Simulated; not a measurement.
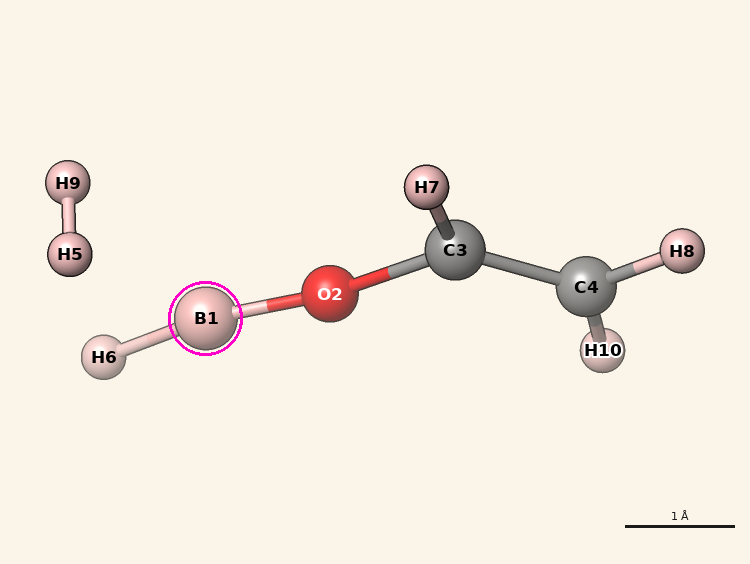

Orthographic view. Distant atoms are faded towards the background colour. The species has charge +1 and is a spin singlet. The geometry was computed by an optimisation with PBE-D4/def2-SVP. No frequency run is at hand to confirm it as a minimum.

> Name the neighbours of the circled atom.

The circled atom is B1; it is bonded to O2, H6.

> Of C4 and H10, which is nearer the viewer?

C4; the bond to H10 points away from the viewer, so it looks shorter than its 1.10 Å.

> What is the shortest path along bonds from the circled atom to H10?

B1–O2–C3–C4–H10, 4 bonds; through space the two are 3.67 Å apart.

The run behind this (10 atoms in its input) needed 27 s of wall time on 2 threads of Arm Neoverse V2. The host was shared with other jobs. The program was a development build.
